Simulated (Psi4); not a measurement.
# Energy and gradient calculation, with input and output: Si2H6SO

The run: energy and gradient calculation of Si2H6SO, SMILES O[SiH]([SiH3])S. Method and program: HF/def2-SVP, RHF (Psi4 1.11).

The geometry comes from this level: PBE0-D4/def2-TZVP.

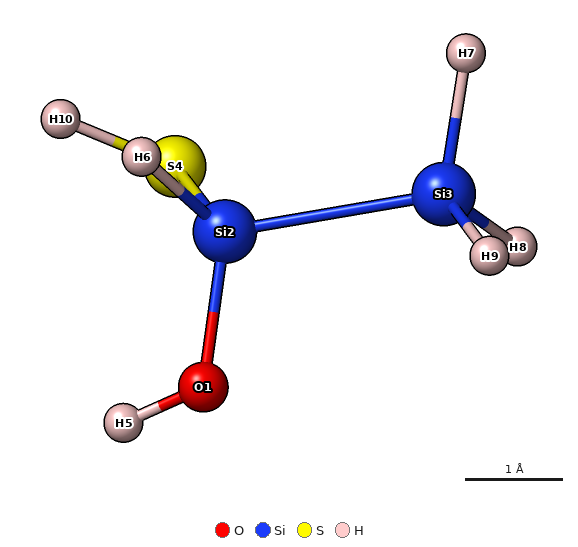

The input geometry (ball-and-stick view, seen at a tilt; atoms are numbered from 1 in the order of the input).

Results in brief:

- outcome: converged
- total energy: −1053.447927 hartree
- basis functions: 98
- largest force: 1.065 eV/Å
- HOMO: −10.33 eV
- LUMO: 3.38 eV
- dipole moment: 2.03 D
- hardware: 1 thread of Intel Xeon (Granite Rapids), 16 GiB of memory available, shared host
- wall time: 2.9 s
- peak memory: 0.26 GiB

Input (run.py):
```python
import psi4

psi4.set_memory('1600 MB')
psi4.set_num_threads(1)
psi4.core.set_output_file('psi4.out', False)

mol = psi4.geometry("""
O     -1.821700     0.570100    -0.189300
Si    -0.179000     0.598200    -0.069100
Si     0.444300    -1.442400     0.879900
S      0.791300     0.773600    -1.977400
H     -2.238300     1.234200    -0.742300
H      0.281400     1.776400     0.716500
H      1.884200    -1.384100     1.246600
H      0.239200    -2.533200    -0.109900
H     -0.357700    -1.730900     2.098200
H      1.039500     2.086900    -1.850200
units angstrom
symmetry c1
""")

psi4.set_options({
    'basis': 'def2-SVP',
    'scf_type': 'df',
    'damping_percentage': 30,
})

e_tot, wfn = psi4.gradient('scf', return_wfn=True)
print('gradient / Eh bohr^-1')
print(e_tot.np.round(6))
print(f'energy = {wfn.energy():.10f} Eh')
```

Command:
```bash
python run.py
```

Log:
```
gradient() will perform analytic gradient computation.

   => Loading Basis Set <=

    Name: DEF2-SVP
    Role: ORBITAL
    Keyword: BASIS

         ---------------------------------------------------------
                                   SCF
                              RHF Reference
                        1 Threads,   1525 MiB Core
         ---------------------------------------------------------

  ==> Geometry <==

    Molecular point group: c1
    Full point group: C1

    Geometry (in Angstrom), charge = 0, multiplicity = 1:

       Center              X                  Y                   Z               Mass
    ------------   -----------------  -----------------  -----------------  -----------------
         O           -1.862064370152     0.482081821746     0.194414047260    15.994914619570
         SI          -0.219364370152     0.510181821746     0.314614047260    27.976926534650
         SI           0.403935629848    -1.530418178254     1.263614047260    27.976926534650
         S            0.750935629848     0.685581821746    -1.593685952740    31.972071174400
         H           -2.278664370152     1.146181821746    -0.358585952740     1.007825032230
         H            0.241035629848     1.688381821746     1.100214047260     1.007825032230
         H            1.843835629848    -1.472118178254     1.630314047260     1.007825032230
         H            0.198835629848    -2.621218178254     0.273814047260     1.007825032230
         H           -0.398064370152    -1.818918178254     2.481914047260     1.007825032230
         H            0.999135629848     1.998881821746    -1.466485952740     1.007825032230

  Running in c1 symmetry.

  Rotational constants: A =      0.13793  B =      0.07104  C =      0.05155 [cm^-1]
  Rotational constants: A =   4135.04219  B =   2129.83800  C =   1545.31691 [MHz]
  Nuclear repulsion =  277.310720086133017

  Charge       = 0
  Multiplicity = 1
  Electrons    = 58
  Nalpha       = 29
  Nbeta        = 29

  ==> Algorithm <==

  SCF Algorithm Type is DF.
  DIIS enabled.
  MOM disabled.
  Fractional occupation disabled.
  Guess Type is SAD.
  Energy threshold   = 1.00e-08
  Density threshold  = 1.00e-08
  Integral threshold = 1.00e-12

  ==> Primary Basis <==

  Basis Set: DEF2-SVP
    Blend: DEF2-SVP
    Number of shells: 48
    Number of basis functions: 98
    Number of Cartesian functions: 102
    Spherical Harmonics?: true
    Max angular momentum: 2

   => Loading Basis Set <=

    Name: (DEF2-SVP AUX)
    Role: JKFIT
    Keyword: DF_BASIS_SCF

  ==> Integral Setup <==

  DFHelper Memory: AOs need 0.043 GiB; user supplied 1.118 GiB.
  SCF_SUBTYPE=INCORE selected. In-core MEM_DF algorithm will be used.
  Using in-core AOs.

  ==> MemDFJK: Density-Fitted J/K Matrices <==

    J tasked:                   Yes
    K tasked:                   Yes
    wK tasked:                   No
    Memory [MiB]:              1144
    Algorithm:                 Core
    Schwarz Cutoff:           1E-12
    Mask sparsity (%):       4.7064
    Fitting Condition:        1E-10

   => Auxiliary Basis Set <=

  Basis Set: (DEF2-SVP AUX)
    Blend: DEF2-UNIVERSAL-JKFIT
    Number of shells: 175
    Number of basis functions: 569
    Number of Cartesian functions: 678
    Spherical Harmonics?: true
    Max angular momentum: 4

  Minimum eigenvalue in the overlap matrix is 5.2467754443E-03.
  Reciprocal condition number of the overlap matrix is 1.1698313994E-03.
    Using symmetric orthogonalization.

  ==> Pre-Iterations <==

  SCF Guess: Superposition of Atomic Densities via on-the-fly atomic UHF (no occupation information).

   -------------------------
    Irrep   Nso     Nmo
   -------------------------
     A         98      98
   -------------------------
    Total      98      98
   -------------------------

  ==> Iterations <==

                           Total Energy        Delta E     RMS |[F,P]|

   @DF-RHF iter SAD: -1052.64584235743723   -1.05265e+03   0.00000e+00
   @DF-RHF iter   1: -1053.33254582219161   -6.86703e-01   4.56709e-03 ADIIS/DIIS
   @DF-RHF iter   2: -1053.41783964835986   -8.52938e-02   2.72430e-03 ADIIS/DIIS/DAMP=30%
   @DF-RHF iter   3: -1053.24894686978337    1.68893e-01   5.60364e-04 ADIIS/DIIS/DAMP=30%
   @DF-RHF iter   4: -1053.40836378911467   -1.59417e-01   5.78441e-04 ADIIS/DIIS/DAMP=30%
   @DF-RHF iter   5: -1053.42438253579257   -1.60187e-02   1.61507e-04 ADIIS/DIIS/DAMP=30%
   @DF-RHF iter   6: -1053.43573408008911   -1.13515e-02   7.53735e-05 DIIS/DAMP=30%
   @DF-RHF iter   7: -1053.44493433673574   -9.20026e-03   5.31475e-05 DIIS/DAMP=30%
   @DF-RHF iter   8: -1053.44573352621319   -7.99189e-04   2.90872e-05 DIIS/DAMP=30%
   @DF-RHF iter   9: -1053.44625906143256   -5.25535e-04   1.16783e-05 DIIS/DAMP=30%
   @DF-RHF iter  10: -1053.44725375697294   -9.94696e-04   4.80408e-06 DIIS/DAMP=30%
   @DF-RHF iter  11: -1053.44759491566742   -3.41159e-04   1.54994e-06 DIIS/DAMP=30%
   @DF-RHF iter  12: -1053.44782344174837   -2.28526e-04   7.89568e-07 DIIS/DAMP=30%
   @DF-RHF iter  13: -1053.44789781042437   -7.43687e-05   3.48863e-07 DIIS/DAMP=30%
   @DF-RHF iter  14: -1053.44791901716940   -2.12067e-05   5.48306e-08 DIIS/DAMP=30%
   @DF-RHF iter  15: -1053.44792956739457   -1.05502e-05   7.65814e-08 DIIS/DAMP=30%
   @DF-RHF iter  16: -1053.44792638836475    3.17903e-06   9.13866e-08 DIIS/DAMP=30%
   @DF-RHF iter  17: -1053.44793079860415   -4.41024e-06   7.01399e-08 DIIS/DAMP=30%
   @DF-RHF iter  18: -1053.44792898222977    1.81637e-06   7.60021e-08 DIIS/DAMP=30%
   @DF-RHF iter  19: -1053.44792473962002    4.24261e-06   3.04359e-08 DIIS/DAMP=30%
   @DF-RHF iter  20: -1053.44792601361792   -1.27400e-06   1.56067e-08 DIIS/DAMP=30%
   @DF-RHF iter  21: -1053.44792650749582   -4.93878e-07   7.15325e-09 DIIS/DAMP=30%
   @DF-RHF iter  22: -1053.44792688214875   -3.74653e-07   5.09584e-09 DIIS/DAMP=30%
   @DF-RHF iter  23: -1053.44792706317503   -1.81026e-07   4.26393e-09 DIIS/DAMP=30%
   @DF-RHF iter  24: -1053.44792710908632   -4.59113e-08   2.66426e-09 DIIS/DAMP=30%
   @DF-RHF iter  25: -1053.44792706844169    4.06446e-08   6.65597e-10 DIIS/DAMP=30%
   @DF-RHF iter  26: -1053.44792715038761   -8.19459e-08   1.45757e-10 DIIS/DAMP=30%
   @DF-RHF iter  27: -1053.44792718666304   -3.62754e-08   3.98251e-10 DIIS/DAMP=30%
   @DF-RHF iter  28: -1053.44792722757120   -4.09082e-08   8.06298e-10 DIIS/DAMP=30%
   @DF-RHF iter  29: -1053.44792719856059    2.90106e-08   8.88865e-10 DIIS/DAMP=30%
   @DF-RHF iter  30: -1053.44792718055805    1.80025e-08   8.00565e-10 DIIS/DAMP=30%
   @DF-RHF iter  31: -1053.44792718060035   -4.22915e-11   7.33675e-10 DIIS/DAMP=30%
  Energy and wave function converged.

  ==> Post-Iterations <==

    Orbital Energies [Eh]
    ---------------------

    Doubly Occupied:

       1A    -91.916208     2A    -68.800238     3A    -68.748416
       4A    -20.561384     5A     -8.953291     6A     -6.640990
       7A     -6.639884     8A     -6.638089     9A     -6.167655
      10A     -6.123456    11A     -4.278648    12A     -4.277768
      13A     -4.277122    14A     -4.233326    15A     -4.233244
      16A     -4.233230    17A     -1.332447    18A     -0.972240
      19A     -0.770297    20A     -0.708353    21A     -0.633673
      22A     -0.579382    23A     -0.553030    24A     -0.523823
      25A     -0.485572    26A     -0.485255    27A     -0.434241
      28A     -0.413410    29A     -0.379730

    Virtual:

      30A      0.124189    31A      0.136676    32A      0.170383
      33A      0.184270    34A      0.195026    35A      0.218293
      36A      0.220696    37A      0.249731    38A      0.260019
      39A      0.358874    40A      0.425209    41A      0.430739
      42A      0.462001    43A      0.468173    44A      0.488294
      45A      0.532101    46A      0.575550    47A      0.594695
      48A      0.636876    49A      0.664133    50A      0.676659
      51A      0.698930    52A      0.721260    53A      0.737559
      54A      0.760903    55A      0.772041    56A      0.777528
      57A      0.818211    58A      0.869845    59A      0.891979
      60A      0.927442    61A      0.968419    62A      0.979868
      63A      1.048360    64A      1.078994    65A      1.102919
      66A      1.123465    67A      1.165747    68A      1.175083
      69A      1.217613    70A      1.307173    71A      1.331877
      72A      1.359440    73A      1.418850    74A      1.455886
      75A      1.591372    76A      1.634124    77A      1.718942
      78A      1.756889    79A      1.770116    80A      1.826190
      81A      1.865878    82A      1.877709    83A      1.911775
      84A      1.925689    85A      1.965532    86A      2.004763
      87A      2.007333    88A      2.268601    89A      2.385058
      90A      2.482754    91A      2.487569    92A      2.508820
      93A      2.559671    94A      3.073588    95A      3.237954
      96A      3.328701    97A      3.528348    98A      4.088589

    Final Occupation by Irrep:
              A
    DOCC [    29 ]
    NA   [    29 ]
    NB   [    29 ]

  @DF-RHF Final Energy: -1053.44792718060035

   => Energetics <=

    Nuclear Repulsion Energy =            277.3107200861330170
    One-Electron Energy =               -2011.5284904463646853
    Two-Electron Energy =                 680.7698431796313798
    Total Energy =                      -1053.4479271806003453

Computation Completed

Properties will be evaluated at   0.000000,   0.000000,   0.000000 [a0]

Properties computed using the SCF density matrix

 Multipole Moments:

 ------------------------------------------------------------------------------------
     Multipole            Electronic (a.u.)      Nuclear  (a.u.)        Total (a.u.)
 ------------------------------------------------------------------------------------

 L = 1.  Multiply by 2.5417464519 to convert [e a0] to [Debye]
 Dipole X            :         -0.7059256            0.5831062           -0.1228194
 Dipole Y            :          1.8005067           -1.0131849            0.7873218
 Dipole Z            :         -3.3966135            3.4255344            0.0289209
 Magnitude           :                                                    0.7973686

 ------------------------------------------------------------------------------------

	total time  =          2 seconds =       0.03 minutes

         ------------------------------------------------------------
                                   SCF GRAD
         ------------------------------------------------------------

  ==> Geometry <==

    Molecular point group: c1
    Full point group: C1

    Geometry (in Angstrom), charge = 0, multiplicity = 1:

       Center              X                  Y                   Z               Mass
    ------------   -----------------  -----------------  -----------------  -----------------
         O           -1.862064370152     0.482081821746     0.194414047260    15.994914619570
         SI          -0.219364370152     0.510181821746     0.314614047260    27.976926534650
         SI           0.403935629848    -1.530418178254     1.263614047260    27.976926534650
         S            0.750935629848     0.685581821746    -1.593685952740    31.972071174400
         H           -2.278664370152     1.146181821746    -0.358585952740     1.007825032230
         H            0.241035629848     1.688381821746     1.100214047260     1.007825032230
         H            1.843835629848    -1.472118178254     1.630314047260     1.007825032230
         H            0.198835629848    -2.621218178254     0.273814047260     1.007825032230
         H           -0.398064370152    -1.818918178254     2.481914047260     1.007825032230
         H            0.999135629848     1.998881821746    -1.466485952740     1.007825032230

  Nuclear repulsion =  277.310720086133017

  ==> Basis Set <==

  Basis Set: DEF2-SVP
    Blend: DEF2-SVP
    Number of shells: 48
    Number of basis functions: 98
    Number of Cartesian functions: 102
    Spherical Harmonics?: true
    Max angular momentum: 2

  ==> DFJKGrad: Density-Fitted SCF Gradients <==

    Gradient:                    1
    J tasked:                  Yes
    K tasked:                  Yes
    wK tasked:                  No
    Integrals threads:           1
    Memory [MiB]:             1144
    Schwarz Cutoff:          1E-12
    Fitting Condition:       1E-10

   => Auxiliary Basis Set <=

  Basis Set: (DEF2-SVP AUX)
    Blend: DEF2-UNIVERSAL-JKFIT
    Number of shells: 175
    Number of basis functions: 569
    Number of Cartesian functions: 678
    Spherical Harmonics?: true
    Max angular momentum: 4

  -Total Gradient:
     Atom            X                  Y                   Z
    ------   -----------------  -----------------  -----------------
       1        0.009935138561    -0.013840170329     0.011768726548
       2       -0.002710265499    -0.000815972767    -0.007070233116
       3       -0.001675459119     0.005127157841    -0.003108138357
       4       -0.002421803801    -0.006813016350     0.003442396687
       5       -0.004459571346     0.011398715776    -0.009683235130
       6        0.001582224118     0.002015949459     0.001540486349
       7        0.001125280063     0.000520453277     0.000109175203
       8       -0.000190054495    -0.001094232344    -0.000970851573
       9       -0.000972641288    -0.000285191457     0.001100159995
      10       -0.000212847187     0.003786306899     0.002871513402

	total time  =          0 seconds =       0.00 minutes
```

Standard output:
```
gradient / Eh bohr^-1
[[ 0.009935 -0.01384   0.011769]
 [-0.00271  -0.000816 -0.00707 ]
 [-0.001675  0.005127 -0.003108]
 [-0.002422 -0.006813  0.003442]
 [-0.00446   0.011399 -0.009683]
 [ 0.001582  0.002016  0.00154 ]
 [ 0.001125  0.00052   0.000109]
 [-0.00019  -0.001094 -0.000971]
 [-0.000973 -0.000285  0.0011  ]
 [-0.000213  0.003786  0.002872]]
energy = -1053.4479271806 Eh
```

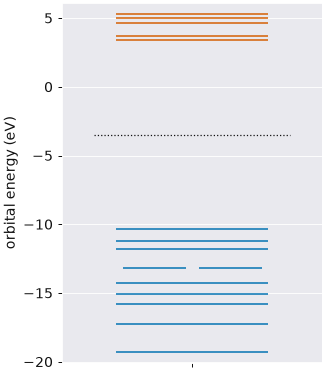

Orbital energies near the frontier; the dotted line parts filled from empty levels, and levels within 0.02 eV of each other stand side by side. Highest filled −10.33 eV, lowest empty 3.38 eV, 13.71 eV apart.
